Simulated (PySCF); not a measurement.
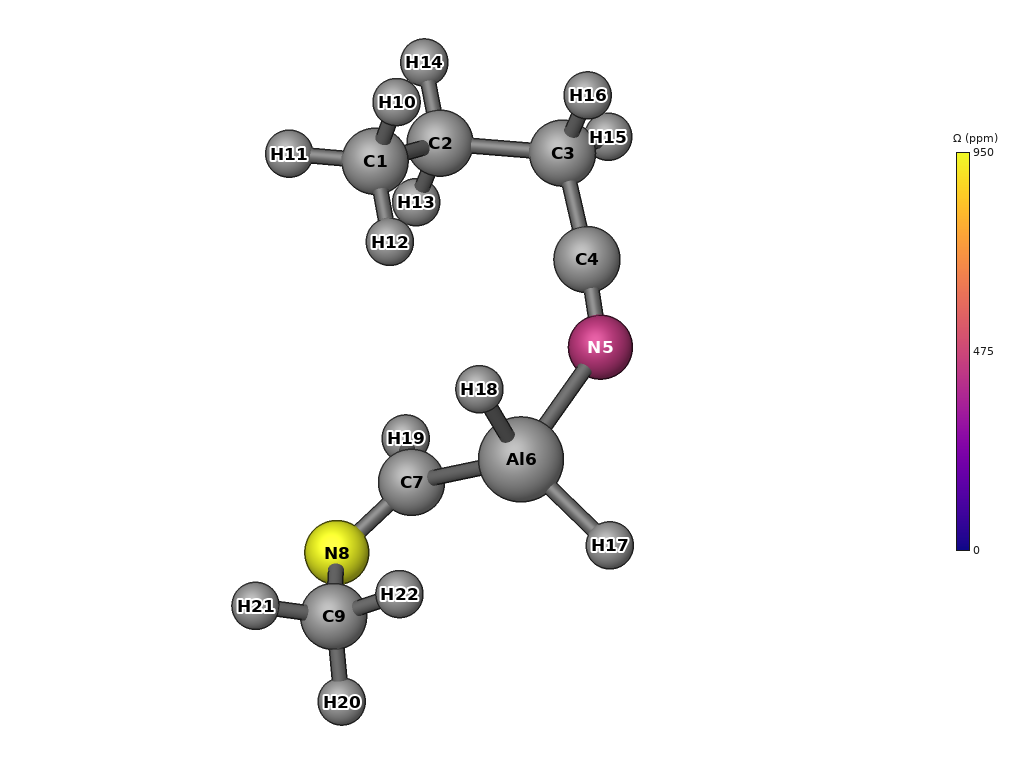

The N atoms are coloured by the span of their shielding tensor. The computed structure is the end point of a GFN2-xTB optimisation. No frequency run is at hand to confirm it as a minimum. Method: GIAO PBE0/pcSseg-1 NMR shielding, non-relativistic, gas phase (PySCF 2.14.0). Principal shieldings σ11 ≤ σ22 ≤ σ33, span Ω = σ33 − σ11, skew κ = 3(σiso − σ22)/Ω.

**Which N atom has the most anisotropic shielding?**

N8, with a span of 944 ppm.

Give the shielding tensors of the N atoms.

```tsv
atom	σ11	σ22	σ33	σiso	Ω	κ
N5	−134.3	−115.8	304.4	18.1	438.7	0.92
N8	−703.1	−161.9	240.8	−208.0	943.9	−0.15
```

Shieldings and span in ppm.

The geometry is semi-empirical. Around Al such bond lengths and angles can be off by a tenth of an ångström or more and by several degrees, and values that hang on the shape move with them.

Timing: the PBE0/pcSseg-1 NMR shielding run behind this (22 atoms in its input) took 1.8 min of wall time on one thread of Arm Neoverse N1, with a peak memory of 1.1 GiB. The host was shared with other jobs.
